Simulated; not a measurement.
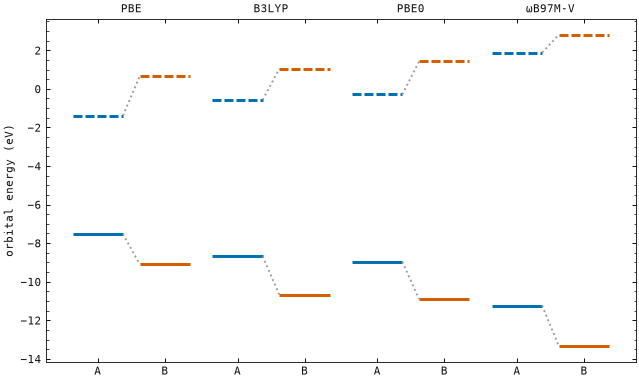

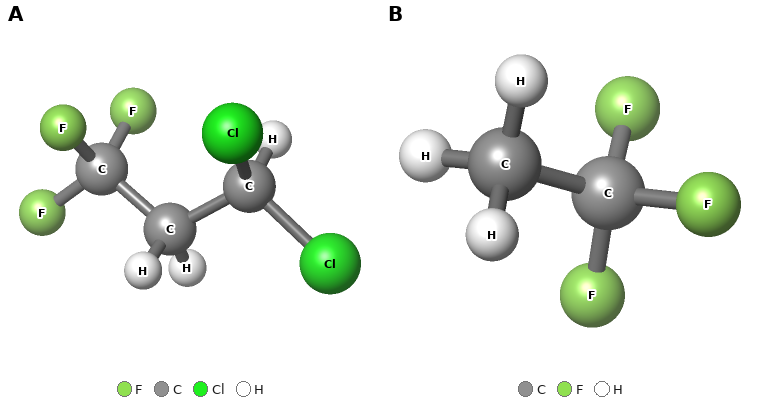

One change: A, C₃H₃Cl₂F₃ (SMILES FC(F)(F)CC(Cl)Cl), becomes B, C₂H₃F₃ (SMILES CC(F)(F)F). CHCl₂ (bound through C) on C is replaced by H. HOMO (solid) and LUMO (dashed) computed in def2-TZVPP at PBE0-D4/def2-TZVP geometries, both minima by their frequencies, gas phase. Empty levels above zero depend strongly on the basis.

What does the change do to HOMO and LUMO?

PBE: the HOMO falls by 1.58 eV, the LUMO rises by 2.04 eV, and the separation goes from 6.14 to 9.75 eV. B3LYP: the HOMO falls by 2.00 eV, the LUMO rises by 1.61 eV, and the separation goes from 8.12 to 11.73 eV. PBE0: the HOMO falls by 1.95 eV, the LUMO rises by 1.73 eV, and the separation goes from 8.68 to 12.35 eV. ωB97M-V: the HOMO falls by 2.10 eV, the LUMO rises by 0.93 eV, and the separation goes from 13.13 to 16.15 eV.

Do the functionals agree on the effect?

They agree on the direction for both levels; the HOMO shift lies between −2.10 and −1.58 eV and the LUMO shift between 0.93 and 2.04 eV, while the separations themselves differ by up to 7.0 eV between functionals.

Known limits of this run: one conformer of each flexible molecule.
